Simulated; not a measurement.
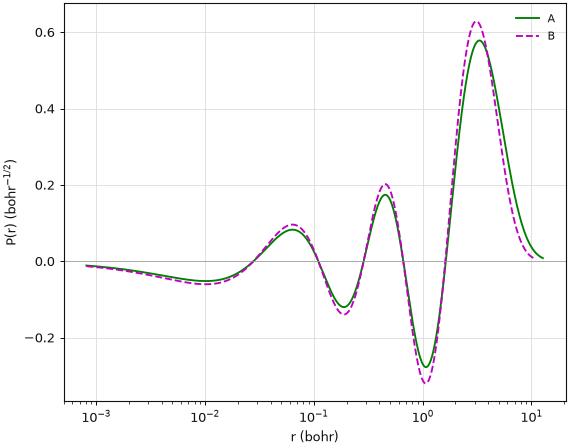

Two charge states of samarium were computed: Sm in [Xe] 4f4 5d2 6s2 (open shells shared over both j by 2j + 1); Sm⁺ in [Xe] 4f4 5d1 6s2 (open shells shared over both j by 2j + 1). Computed with the in-house radial solver: Dirac Kohn-Sham, LDA (Slater exchange, Perdew-Wang correlation), spin-unpolarised, spherical densities, point nucleus.

The plot shows P(r) = r R(r) of the 6s orbital in both runs (large components where relativistic).

Question: Which curve belongs to which run?

Answer: A is Sm in [Xe] 4f4 5d2 6s2 (open shells shared over both j by 2j + 1) (⟨r⟩ = 3.90 bohr, eigenvalue −4.42 eV); B is Sm⁺ in [Xe] 4f4 5d1 6s2 (open shells shared over both j by 2j + 1) (⟨r⟩ = 3.49 bohr, eigenvalue −10.7 eV). Fewer electrons screen less, so the orbital shrinks.

Of two timed runs behind this, the shorter needed 0.23 s of wall time and the longer 0.25 s, on one thread of Arm Neoverse N1. The hosts were shared, so the times are rough.
